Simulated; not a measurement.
## BPH₆: molecular dynamics (part 1 of 4)

BPH₆, computed with RKS B3LYP-D4/def2-SVP.

It belongs to a series of runs on one base structure; here: dynamics from the highest image of the converged band. Figures and captions count atoms from 1; the log counts them from 0 in places.

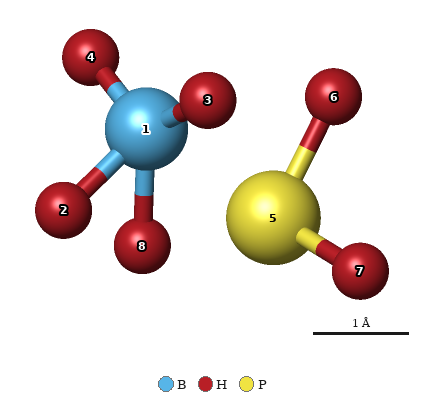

**Figure 1.** The input geometry (ball-and-stick view, seen at a tilt; atoms are numbered from 1 in the order of the input). Bond lengths as drawn: B–H 1.20 to 1.28 Å and H–P 1.42 to 1.43 Å.

## The input
```yaml
crystal:
  periodic: [false, false, false]
  atoms:
    - { symbol: B, position_ang: [-0.046273, -0.292764, 0.174073] }
    - { symbol: H, position_ang: [0.108777, 0.467477, 1.182992] }
    - { symbol: H, position_ang: [0.899891, -0.156495, -0.549134] }
    - { symbol: H, position_ang: [-1.203153, -0.169323, -0.130781] }
    - { symbol: P, position_ang: [-0.085624, -2.367335, 0.868082] }
    - { symbol: H, position_ang: [-0.253943, -2.652322, -0.516269] }
    - { symbol: H, position_ang: [1.325969, -2.586306, 0.83382] }
    - { symbol: H, position_ang: [0.151355, -0.665332, 1.379519] }
basis:
  gaussian: { orbitals: def2-SVP }
hamiltonian:
  xc: b3lyp
  dispersion: d4
md:
  timestep: 0.5
  n_steps: 200
  ensemble: nve
  temperature: 300.0
  initial_velocities: maxwell_boltzmann
  seed: 11945
```

Launch command:
```bash
dft run input.yaml --threads 1 --pin off --max-ram 2048MiB --backend cpu --events-out ev --progress --plain --runs-dir out
```

## Output
```
Engine: dft, aarch64-unknown-linux-gnu
Functional definition: B3LYP
  parameter a0 = 0.2
  parameter ax = 0.72
  parameter ac = 0.81
  exchange = (1 - a0 - ax)*slater_x + ax*b88_x + a0*exact_x
  correlation = (1 - ac)*vwn_rpa_c + ac*lyp_c
669 factors; integrals over basis functions are off by at most 4.5e-4 eV
mean field evaluation 1: about -10055.6575 eV, gradient 2.6e1 eV
mean field evaluation 2: about -10055.3463 eV, gradient 2.7e1 eV
mean field evaluation 4: about -10058.1093 eV, gradient 9.3e-1 eV
mean field evaluation 8: about -10058.1119 eV, gradient 5.7e-3 eV
mean field -10058.11190380 eV, -369.6287948316 hartree, gradient 3.0e-5 eV, S^2 0.000000; 0 other end points of the search recorded, 0 dependent functions left out
the calculation of the forces begins
reference -10058.11211066 eV, -369.6288024336 hartree; 13, 13 occupied and 49, 49 virtual orbitals, 669 factors
md step     0: t =     0.00 fs  T =   300.0 K  F+E_penalty+E_count = -10058.29109671 eV  E_kin = 0.232668 eV  conserved = -10058.05842872 eV  (21 SCF iters)
these checks for a lower state are left out or cut short: starts, cluster_reference, orbital_swaps, neighbouring_geometries, increment
669 factors; integrals over basis functions are off by at most 4.4e-4 eV
mean field evaluation 16: about -10058.1047 eV, gradient 2.1e-2 eV
mean field -10058.10467716 eV, -369.6285292575 hartree, gradient 2.7e-5 eV, S^2 0.000000; 0 other end points of the search recorded, 0 dependent functions left out
the calculation of the forces begins
reference -10058.10488391 eV, -369.6285368552 hartree; 13, 13 occupied and 49, 49 virtual orbitals, 669 factors
md step     1: t =     0.50 fs  T =   290.7 K  F+E_penalty+E_count = -10058.28386366 eV  E_kin = 0.225485 eV  conserved = -10058.05837829 eV  (22 SCF iters, 3 dispersion substeps)
[... from here on the SCF iterations and repeated set-up lines of each step are left out, up to the last step ...]
md step     2: t =     1.00 fs  T =   264.4 K  F+E_penalty+E_count = -10058.26324585 eV  E_kin = 0.205092 eV  conserved = -10058.05815407 eV  (22 SCF iters, 3 dispersion substeps)
md step     3: t =     1.50 fs  T =   225.8 K  F+E_penalty+E_count = -10058.23292452 eV  E_kin = 0.175132 eV  conserved = -10058.05779222 eV  (22 SCF iters, 3 dispersion substeps)
md step     4: t =     2.00 fs  T =   182.2 K  F+E_penalty+E_count = -10058.19870055 eV  E_kin = 0.141331 eV  conserved = -10058.05736995 eV  (22 SCF iters, 3 dispersion substeps)
md step     5: t =     2.50 fs  T =   142.2 K  F+E_penalty+E_count = -10058.16726662 eV  E_kin = 0.110275 eV  conserved = -10058.05699114 eV  (22 SCF iters, 3 dispersion substeps)
md step     6: t =     3.00 fs  T =   113.2 K  F+E_penalty+E_count = -10058.14458761 eV  E_kin = 0.087831 eV  conserved = -10058.05675632 eV  (22 SCF iters, 3 dispersion substeps)
md step     7: t =     3.50 fs  T =   100.1 K  F+E_penalty+E_count = -10058.13435806 eV  E_kin = 0.077633 eV  conserved = -10058.05672522 eV  (20 SCF iters, 3 dispersion substeps)
md step     8: t =     4.00 fs  T =   103.4 K  F+E_penalty+E_count = -10058.13708424 eV  E_kin = 0.080190 eV  conserved = -10058.05689421 eV  (20 SCF iters, 3 dispersion substeps)
md step     9: t =     4.50 fs  T =   119.8 K  F+E_penalty+E_count = -10058.15013253 eV  E_kin = 0.092933 eV  conserved = -10058.05719960 eV  (23 SCF iters, 3 dispersion substeps)
md step    10: t =     5.00 fs  T =   143.3 K  F+E_penalty+E_count = -10058.16869358 eV  E_kin = 0.111147 eV  conserved = -10058.05754613 eV  (22 SCF iters, 3 dispersion substeps)
md step    11: t =     5.50 fs  T =   166.9 K  F+E_penalty+E_count = -10058.18724561 eV  E_kin = 0.129403 eV  conserved = -10058.05784266 eV  (22 SCF iters, 3 dispersion substeps)
md step    12: t =     6.00 fs  T =   184.3 K  F+E_penalty+E_count = -10058.20097657 eV  E_kin = 0.142948 eV  conserved = -10058.05802870 eV  (22 SCF iters, 3 dispersion substeps)
md step    13: t =     6.50 fs  T =   191.7 K  F+E_penalty+E_count = -10058.20676007 eV  E_kin = 0.148678 eV  conserved = -10058.05808228 eV  (22 SCF iters, 3 dispersion substeps)
md step    14: t =     7.00 fs  T =   187.6 K  F+E_penalty+E_count = -10058.20354546 eV  E_kin = 0.145532 eV  conserved = -10058.05801329 eV  (22 SCF iters, 3 dispersion substeps)
md step    15: t =     7.50 fs  T =   173.3 K  F+E_penalty+E_count = -10058.19224427 eV  E_kin = 0.134393 eV  conserved = -10058.05785079 eV  (23 SCF iters, 3 dispersion substeps)
md step    16: t =     8.00 fs  T =   151.7 K  F+E_penalty+E_count = -10058.17529738 eV  E_kin = 0.117666 eV  conserved = -10058.05763156 eV  (23 SCF iters, 3 dispersion substeps)
md step    17: t =     8.50 fs  T =   127.3 K  F+E_penalty+E_count = -10058.15609772 eV  E_kin = 0.098704 eV  conserved = -10058.05739336 eV  (22 SCF iters, 3 dispersion substeps)
md step    18: t =     9.00 fs  T =   104.7 K  F+E_penalty+E_count = -10058.13837987 eV  E_kin = 0.081208 eV  conserved = -10058.05717232 eV  (22 SCF iters, 3 dispersion substeps)
md step    19: t =     9.50 fs  T =    88.5 K  F+E_penalty+E_count = -10058.12562811 eV  E_kin = 0.068626 eV  conserved = -10058.05700179 eV  (23 SCF iters, 3 dispersion substeps)
md step    20: t =    10.00 fs  T =    82.0 K  F+E_penalty+E_count = -10058.12053158 eV  E_kin = 0.063621 eV  conserved = -10058.05691012 eV  (22 SCF iters, 3 dispersion substeps)
md step    21: t =    10.50 fs  T =    87.2 K  F+E_penalty+E_count = -10058.12453385 eV  E_kin = 0.067619 eV  conserved = -10058.05691438 eV  (22 SCF iters, 3 dispersion substeps)
md step    22: t =    11.00 fs  T =   103.9 K  F+E_penalty+E_count = -10058.13756695 eV  E_kin = 0.080553 eV  conserved = -10058.05701418 eV  (23 SCF iters, 3 dispersion substeps)
md step    23: t =    11.50 fs  T =   130.1 K  F+E_penalty+E_count = -10058.15806705 eV  E_kin = 0.100880 eV  conserved = -10058.05718741 eV  (23 SCF iters, 3 dispersion substeps)
md step    24: t =    12.00 fs  T =   162.4 K  F+E_penalty+E_count = -10058.18332355 eV  E_kin = 0.125929 eV  conserved = -10058.05739405 eV  (23 SCF iters, 3 dispersion substeps)
md step    25: t =    12.50 fs  T =   196.7 K  F+E_penalty+E_count = -10058.21010440 eV  E_kin = 0.152518 eV  conserved = -10058.05758651 eV  (22 SCF iters, 3 dispersion substeps)
md step    26: t =    13.00 fs  T =   229.1 K  F+E_penalty+E_count = -10058.23539495 eV  E_kin = 0.177671 eV  conserved = -10058.05772383 eV  (22 SCF iters, 3 dispersion substeps)
md step    27: t =    13.50 fs  T =   256.9 K  F+E_penalty+E_count = -10058.25703289 eV  E_kin = 0.199249 eV  conserved = -10058.05778404 eV  (22 SCF iters, 3 dispersion substeps)
md step    28: t =    14.00 fs  T =   278.9 K  F+E_penalty+E_count = -10058.27405213 eV  E_kin = 0.216283 eV  conserved = -10058.05776946 eV  (22 SCF iters, 3 dispersion substeps)
md step    29: t =    14.50 fs  T =   295.2 K  F+E_penalty+E_count = -10058.28665108 eV  E_kin = 0.228947 eV  conserved = -10058.05770372 eV  (22 SCF iters, 3 dispersion substeps)
md step    30: t =    15.00 fs  T =   307.2 K  F+E_penalty+E_count = -10058.29583556 eV  E_kin = 0.238215 eV  conserved = -10058.05762057 eV  (22 SCF iters, 3 dispersion substeps)
md step    31: t =    15.50 fs  T =   316.4 K  F+E_penalty+E_count = -10058.30290548 eV  E_kin = 0.245357 eV  conserved = -10058.05754864 eV  (22 SCF iters, 3 dispersion substeps)
md step    32: t =    16.00 fs  T =   324.3 K  F+E_penalty+E_count = -10058.30900645 eV  E_kin = 0.251504 eV  conserved = -10058.05750259 eV  (22 SCF iters, 3 dispersion substeps)
md step    33: t =    16.50 fs  T =   331.9 K  F+E_penalty+E_count = -10058.31489788 eV  E_kin = 0.257417 eV  conserved = -10058.05748088 eV  (22 SCF iters, 3 dispersion substeps)
md step    34: t =    17.00 fs  T =   339.7 K  F+E_penalty+E_count = -10058.32095648 eV  E_kin = 0.263480 eV  conserved = -10058.05747647 eV  (22 SCF iters, 3 dispersion substeps)
md step    35: t =    17.50 fs  T =   347.9 K  F+E_penalty+E_count = -10058.32728167 eV  E_kin = 0.269794 eV  conserved = -10058.05748729 eV  (22 SCF iters, 3 dispersion substeps)
md step    36: t =    18.00 fs  T =   356.2 K  F+E_penalty+E_count = -10058.33374118 eV  E_kin = 0.276220 eV  conserved = -10058.05752167 eV  (22 SCF iters, 3 dispersion substeps)
md step    37: t =    18.50 fs  T =   364.0 K  F+E_penalty+E_count = -10058.33988057 eV  E_kin = 0.282288 eV  conserved = -10058.05759216 eV  (21 SCF iters, 3 dispersion substeps)
md step    38: t =    19.00 fs  T =   370.1 K  F+E_penalty+E_count = -10058.34477403 eV  E_kin = 0.287071 eV  conserved = -10058.05770324 eV  (22 SCF iters, 3 dispersion substeps)
md step    39: t =    19.50 fs  T =   372.8 K  F+E_penalty+E_count = -10058.34698874 eV  E_kin = 0.289148 eV  conserved = -10058.05784046 eV  (22 SCF iters, 3 dispersion substeps)
md step    40: t =    20.00 fs  T =   369.9 K  F+E_penalty+E_count = -10058.34481670 eV  E_kin = 0.286850 eV  conserved = -10058.05796651 eV  (22 SCF iters, 3 dispersion substeps)
md step    41: t =    20.50 fs  T =   359.5 K  F+E_penalty+E_count = -10058.33682041 eV  E_kin = 0.278790 eV  conserved = -10058.05803044 eV  (21 SCF iters, 3 dispersion substeps)
md step    42: t =    21.00 fs  T =   341.2 K  F+E_penalty+E_count = -10058.32257676 eV  E_kin = 0.264594 eV  conserved = -10058.05798253 eV  (21 SCF iters, 3 dispersion substeps)
md step    43: t =    21.50 fs  T =   316.6 K  F+E_penalty+E_count = -10058.30337723 eV  E_kin = 0.245580 eV  conserved = -10058.05779722 eV  (22 SCF iters, 3 dispersion substeps)
md step    44: t =    22.00 fs  T =   290.2 K  F+E_penalty+E_count = -10058.28254809 eV  E_kin = 0.225053 eV  conserved = -10058.05749534 eV  (22 SCF iters, 3 dispersion substeps)
md step    45: t =    22.50 fs  T =   268.1 K  F+E_penalty+E_count = -10058.26507766 eV  E_kin = 0.207926 eV  conserved = -10058.05715159 eV  (22 SCF iters, 3 dispersion substeps)
md step    46: t =    23.00 fs  T =   257.3 K  F+E_penalty+E_count = -10058.25645203 eV  E_kin = 0.199576 eV  conserved = -10058.05687640 eV  (22 SCF iters, 3 dispersion substeps)
md step    47: t =    23.50 fs  T =   263.3 K  F+E_penalty+E_count = -10058.26098440 eV  E_kin = 0.204212 eV  conserved = -10058.05677194 eV  (22 SCF iters, 3 dispersion substeps)
md step    48: t =    24.00 fs  T =   288.1 K  F+E_penalty+E_count = -10058.28028737 eV  E_kin = 0.223403 eV  conserved = -10058.05688438 eV  (22 SCF iters, 3 dispersion substeps)
md step    49: t =    24.50 fs  T =   329.3 K  F+E_penalty+E_count = -10058.31258375 eV  E_kin = 0.255402 eV  conserved = -10058.05718174 eV  (22 SCF iters, 3 dispersion substeps)
md step    50: t =    25.00 fs  T =   381.2 K  F+E_penalty+E_count = -10058.35317828 eV  E_kin = 0.295607 eV  conserved = -10058.05757134 eV  (22 SCF iters, 3 dispersion substeps)
md step    51: t =    25.50 fs  T =   435.7 K  F+E_penalty+E_count = -10058.39584847 eV  E_kin = 0.337906 eV  conserved = -10058.05794212 eV  (22 SCF iters, 3 dispersion substeps)
md step    52: t =    26.00 fs  T =   485.2 K  F+E_penalty+E_count = -10058.43453609 eV  E_kin = 0.376329 eV  conserved = -10058.05820684 eV  (22 SCF iters, 3 dispersion substeps)
md step    53: t =    26.50 fs  T =   524.0 K  F+E_penalty+E_count = -10058.46471295 eV  E_kin = 0.406388 eV  conserved = -10058.05832463 eV  (22 SCF iters, 3 dispersion substeps)
md step    54: t =    27.00 fs  T =   549.0 K  F+E_penalty+E_count = -10058.48406285 eV  E_kin = 0.425761 eV  conserved = -10058.05830207 eV  (22 SCF iters, 3 dispersion substeps)
md step    55: t =    27.50 fs  T =   559.9 K  F+E_penalty+E_count = -10058.49244417 eV  E_kin = 0.434265 eV  conserved = -10058.05817885 eV  (22 SCF iters, 3 dispersion substeps)
md step    56: t =    28.00 fs  T =   558.7 K  F+E_penalty+E_count = -10058.49133422 eV  E_kin = 0.433327 eV  conserved = -10058.05800698 eV  (22 SCF iters, 3 dispersion substeps)
md step    57: t =    28.50 fs  T =   548.3 K  F+E_penalty+E_count = -10058.48306090 eV  E_kin = 0.425228 eV  conserved = -10058.05783315 eV  (22 SCF iters, 3 dispersion substeps)
md step    58: t =    29.00 fs  T =   531.8 K  F+E_penalty+E_count = -10058.47010518 eV  E_kin = 0.412421 eV  conserved = -10058.05768462 eV  (22 SCF iters, 3 dispersion substeps)
md step    59: t =    29.50 fs  T =   512.0 K  F+E_penalty+E_count = -10058.45466772 eV  E_kin = 0.397099 eV  conserved = -10058.05756844 eV  (22 SCF iters, 3 dispersion substeps)
md step    60: t =    30.00 fs  T =   491.3 K  F+E_penalty+E_count = -10058.43854039 eV  E_kin = 0.381064 eV  conserved = -10058.05747591 eV  (22 SCF iters, 3 dispersion substeps)
md step    61: t =    30.50 fs  T =   471.7 K  F+E_penalty+E_count = -10058.42321347 eV  E_kin = 0.365821 eV  conserved = -10058.05739241 eV  (22 SCF iters, 3 dispersion substeps)
md step    62: t =    31.00 fs  T =   454.9 K  F+E_penalty+E_count = -10058.41007891 eV  E_kin = 0.352772 eV  conserved = -10058.05730666 eV  (22 SCF iters, 3 dispersion substeps)
md step    63: t =    31.50 fs  T =   442.7 K  F+E_penalty+E_count = -10058.40058818 eV  E_kin = 0.343371 eV  conserved = -10058.05721732 eV  (22 SCF iters, 3 dispersion substeps)
md step    64: t =    32.00 fs  T =   437.3 K  F+E_penalty+E_count = -10058.39624947 eV  E_kin = 0.339114 eV  conserved = -10058.05713512 eV  (22 SCF iters, 3 dispersion substeps)
md step    65: t =    32.50 fs  T =   440.1 K  F+E_penalty+E_count = -10058.39838134 eV  E_kin = 0.341301 eV  conserved = -10058.05708024 eV  (22 SCF iters, 3 dispersion substeps)
md step    66: t =    33.00 fs  T =   452.1 K  F+E_penalty+E_count = -10058.40769838 eV  E_kin = 0.350626 eV  conserved = -10058.05707263 eV  (22 SCF iters, 3 dispersion substeps)
md step    67: t =    33.50 fs  T =   473.2 K  F+E_penalty+E_count = -10058.42411055 eV  E_kin = 0.366986 eV  conserved = -10058.05712455 eV  (22 SCF iters, 3 dispersion substeps)
md step    68: t =    34.00 fs  T =   502.2 K  F+E_penalty+E_count = -10058.44675699 eV  E_kin = 0.389515 eV  conserved = -10058.05724161 eV  (22 SCF iters, 3 dispersion substeps)
md step    69: t =    34.50 fs  T =   537.0 K  F+E_penalty+E_count = -10058.47390558 eV  E_kin = 0.416489 eV  conserved = -10058.05741683 eV  (22 SCF iters, 3 dispersion substeps)
md step    70: t =    35.00 fs  T =   574.2 K  F+E_penalty+E_count = -10058.50295175 eV  E_kin = 0.445321 eV  conserved = -10058.05763080 eV  (22 SCF iters, 3 dispersion substeps)
md step    71: t =    35.50 fs  T =   609.7 K  F+E_penalty+E_count = -10058.53070437 eV  E_kin = 0.472846 eV  conserved = -10058.05785835 eV  (22 SCF iters, 3 dispersion substeps)
md step    72: t =    36.00 fs  T =   639.2 K  F+E_penalty+E_count = -10058.55381142 eV  E_kin = 0.495736 eV  conserved = -10058.05807561 eV  (22 SCF iters, 3 dispersion substeps)
md step    73: t =    36.50 fs  T =   658.8 K  F+E_penalty+E_count = -10058.56917150 eV  E_kin = 0.510908 eV  conserved = -10058.05826325 eV  (22 SCF iters, 3 dispersion substeps)
md step    74: t =    37.00 fs  T =   665.2 K  F+E_penalty+E_count = -10058.57427249 eV  E_kin = 0.515870 eV  conserved = -10058.05840242 eV  (22 SCF iters, 3 dispersion substeps)
md step    75: t =    37.50 fs  T =   656.4 K  F+E_penalty+E_count = -10058.56750803 eV  E_kin = 0.509040 eV  conserved = -10058.05846754 eV  (22 SCF iters, 3 dispersion substeps)
md step    76: t =    38.00 fs  T =   632.0 K  F+E_penalty+E_count = -10058.54858619 eV  E_kin = 0.490168 eV  conserved = -10058.05841775 eV  (22 SCF iters, 3 dispersion substeps)
md step    77: t =    38.50 fs  T =   594.3 K  F+E_penalty+E_count = -10058.51911491 eV  E_kin = 0.460909 eV  conserved = -10058.05820641 eV  (22 SCF iters, 3 dispersion substeps)
md step    78: t =    39.00 fs  T =   548.5 K  F+E_penalty+E_count = -10058.48321349 eV  E_kin = 0.425400 eV  conserved = -10058.05781360 eV  (22 SCF iters, 3 dispersion substeps)
md step    79: t =    39.50 fs  T =   503.3 K  F+E_penalty+E_count = -10058.44766221 eV  E_kin = 0.390369 eV  conserved = -10058.05729366 eV  (22 SCF iters, 3 dispersion substeps)
md step    80: t =    40.00 fs  T =   469.5 K  F+E_penalty+E_count = -10058.42093237 eV  E_kin = 0.364135 eV  conserved = -10058.05679736 eV  (22 SCF iters, 3 dispersion substeps)
md step    81: t =    40.50 fs  T =   456.9 K  F+E_penalty+E_count = -10058.41083991 eV  E_kin = 0.354315 eV  conserved = -10058.05652514 eV  (22 SCF iters, 3 dispersion substeps)
md step    82: t =    41.00 fs  T =   470.5 K  F+E_penalty+E_count = -10058.42154866 eV  E_kin = 0.364929 eV  conserved = -10058.05661966 eV  (22 SCF iters, 3 dispersion substeps)
md step    83: t =    41.50 fs  T =   508.6 K  F+E_penalty+E_count = -10058.45149417 eV  E_kin = 0.394425 eV  conserved = -10058.05706870 eV  (22 SCF iters, 3 dispersion substeps)
md step    84: t =    42.00 fs  T =   562.0 K  F+E_penalty+E_count = -10058.49359433 eV  E_kin = 0.435890 eV  conserved = -10058.05770395 eV  (22 SCF iters, 3 dispersion substeps)
md step    85: t =    42.50 fs  T =   618.2 K  F+E_penalty+E_count = -10058.53776185 eV  E_kin = 0.479465 eV  conserved = -10058.05829726 eV  (22 SCF iters, 3 dispersion substeps)
md step    86: t =    43.00 fs  T =   664.9 K  F+E_penalty+E_count = -10058.57435055 eV  E_kin = 0.515677 eV  conserved = -10058.05867337 eV  (22 SCF iters, 3 dispersion substeps)
md step    87: t =    43.50 fs  T =   693.8 K  F+E_penalty+E_count = -10058.59687813 eV  E_kin = 0.538110 eV  conserved = -10058.05876793 eV  (22 SCF iters, 3 dispersion substeps)
md step    88: t =    44.00 fs  T =   702.1 K  F+E_penalty+E_count = -10058.60313175 eV  E_kin = 0.544516 eV  conserved = -10058.05861611 eV  (22 SCF iters, 3 dispersion substeps)
md step    89: t =    44.50 fs  T =   691.7 K  F+E_penalty+E_count = -10058.59475401 eV  E_kin = 0.536445 eV  conserved = -10058.05830860 eV  (22 SCF iters, 3 dispersion substeps)
md step    90: t =    45.00 fs  T =   667.9 K  F+E_penalty+E_count = -10058.57593355 eV  E_kin = 0.517986 eV  conserved = -10058.05794767 eV  (22 SCF iters, 3 dispersion substeps)
md step    91: t =    45.50 fs  T =   637.3 K  F+E_penalty+E_count = -10058.55185525 eV  E_kin = 0.494237 eV  conserved = -10058.05761850 eV  (23 SCF iters, 3 dispersion substeps)
md step    92: t =    46.00 fs  T =   606.0 K  F+E_penalty+E_count = -10058.52736545 eV  E_kin = 0.469989 eV  conserved = -10058.05737656 eV  (22 SCF iters, 3 dispersion substeps)
md step    93: t =    46.50 fs  T =   578.7 K  F+E_penalty+E_count = -10058.50608583 eV  E_kin = 0.448844 eV  conserved = -10058.05724227 eV  (22 SCF iters, 3 dispersion substeps)
md step    94: t =    47.00 fs  T =   558.1 K  F+E_penalty+E_count = -10058.49005154 eV  E_kin = 0.432845 eV  conserved = -10058.05720691 eV  (22 SCF iters, 3 dispersion substeps)
md step    95: t =    47.50 fs  T =   544.9 K  F+E_penalty+E_count = -10058.47981002 eV  E_kin = 0.422568 eV  conserved = -10058.05724161 eV  (22 SCF iters, 3 dispersion substeps)
md step    96: t =    48.00 fs  T =   538.4 K  F+E_penalty+E_count = -10058.47484203 eV  E_kin = 0.417533 eV  conserved = -10058.05730920 eV  (22 SCF iters, 3 dispersion substeps)
md step    97: t =    48.50 fs  T =   537.4 K  F+E_penalty+E_count = -10058.47412622 eV  E_kin = 0.416752 eV  conserved = -10058.05737422 eV  (22 SCF iters, 3 dispersion substeps)
md step    98: t =    49.00 fs  T =   540.6 K  F+E_penalty+E_count = -10058.47668438 eV  E_kin = 0.419273 eV  conserved = -10058.05741093 eV  (22 SCF iters, 3 dispersion substeps)
md step    99: t =    49.50 fs  T =   547.4 K  F+E_penalty+E_count = -10058.48198242 eV  E_kin = 0.424574 eV  conserved = -10058.05740842 eV  (22 SCF iters, 3 dispersion substeps)
md step   100: t =    50.00 fs  T =   558.0 K  F+E_penalty+E_count = -10058.49010372 eV  E_kin = 0.432730 eV  conserved = -10058.05737359 eV  (21 SCF iters, 3 dispersion substeps)
```

Run time: the B3LYP-D4/def2-SVP dynamics run behind this (8 atoms in its input) took 4.5 min on one thread of Arm Neoverse V1, with a peak memory of 0.1 GiB. The host was shared, so the time is rough. The program was a development build.
